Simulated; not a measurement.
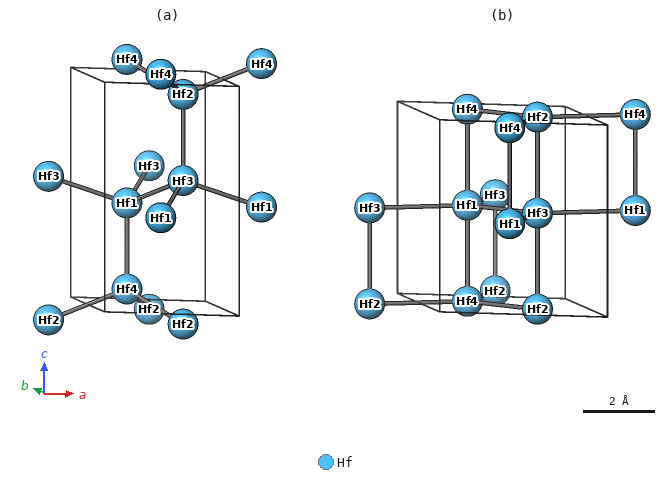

The structure of a crystal of Hf (built on the lonsdaleite_194 type) (coarse preliminary run) before (left) and after (right) a relaxation, at one scale.

A ball-and-stick model of the cell of the calculation, seen slightly off an axis.

Case: lonsdaleite type (P6_3/mmc, No. 194).

Theory: DFT PBEsol, scalar-relativistic, plane waves, PAW. (plane-wave cutoff 420 eV; k-point mesh 6 × 6 × 4; occupations gaussian; smearing width 0.1 eV; no spin polarisation; cell and atoms relaxed; force threshold 0.04 eV/Å; at most 70 steps)

Question: Summarise the run.

Answer: After 10 accepted moves (12 points after the start) the energy has fallen by 1471 meV per atom. The largest force component goes from 0.061 to 0.007 eV/Å. The pressure goes from 24.43 to −0.03 GPa. At 2 points the geometry stayed and the basis and grid were re-selected for the new cell (energy shift of 43.8 meV per atom at most each time). The largest moves relative to the cell, 0.34 Å, are those of Hf1, Hf2, Hf3 and Hf4. Hf1 goes along +c. Cell: a = b 3.988 → 4.974 Å (+24.7 %), c 6.579 → 5.503 Å (−16.4 %). Volume +30.1 %. Near-neighbour distances that change, for instance: Hf1–Hf4 4.112 → 2.751 Å, Hf1–Hf3 2.445 → 2.872 Å, Hf1–Hf4 (another image) 2.467 → 2.752 Å. New bonds form: Hf1–Hf4 (4.11 → 2.75 Å), Hf2–Hf3 (4.11 → 2.75 Å). Bond angles that change, for instance: Hf3–Hf1–Hf4 109.7° → 90.0°, Hf3–Hf1–Hf3 109.3° → 120.0°. The space group (tolerance 0.01 Å) goes from P6_3/mmc (No. 194) to P6/mmm (No. 191). The run took of the order of 80 core-seconds on a shared host.
